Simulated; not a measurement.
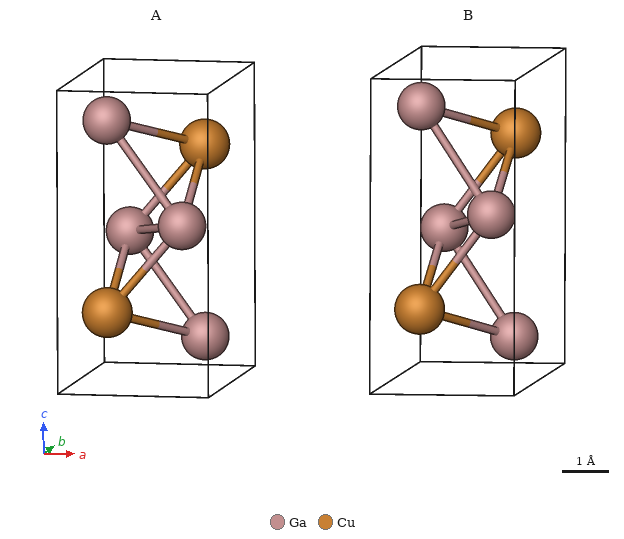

Two geometries of solid Ga₂Cu (a generated structure, set up in P-1) (coarse preliminary run), drawn at one scale. One is the start of a relaxation, the other its converged end. Style: ball-and-stick. Shown: the cell of the calculation, slightly off an axis.

Level of theory: DFT PBE, scalar-relativistic, plane waves, PAW. Set-up: plane-wave cutoff 420 eV; k-point mesh 6 × 4 × 4; occupations gaussian; smearing width 0.1 eV; no spin polarisation; cell and atoms relaxed; force threshold 0.04 eV/Å; at most 70 steps.

### Which geometry has the lower energy?

Structure A is the relaxed one. The largest moves relative to the cell, 0.077 Å, are those of Ga atoms. By element the largest moves are Ga 0.077 Å, Cu 0.017 Å. Cell: a 3.244 → 3.407 Å (+5.0 %), b 4.188 → 4.176 Å (−0.3 %), c 7.046 → 6.783 Å (−3.7 %), α 89.2° → 89.6°, β 88.6° → 89.4°, γ 85.9° → 88.4°. Volume +1.1 %. Near-neighbour distances that change, for instance: Ga–Ga 2.986 → 3.126 Å, Ga–Ga 3.007 → 3.126 Å, Cu–Ga 2.977 → 2.887 Å, Cu–Ga 2.703 → 2.618 Å. The space group stays P-1 (No. 2). After 4 accepted moves (5 points after the start) the energy has fallen by 13.3 meV per atom. The largest force component goes from 0.075 to 0.011 eV/Å. The pressure goes from 0.65 to 0.13 GPa. At 1 point the geometry stayed and the basis and grid were re-selected for the new cell (energy shift of less than 0.05 meV per atom at most each time). Cost: 30 s on 1 thread of AMD EPYC 9R45 96-Core Processor (Zen 5) (shared host), peak memory 0.57 GiB.

Limits of the set-up: the k-point mesh is coarse for a cell with partly filled bands.
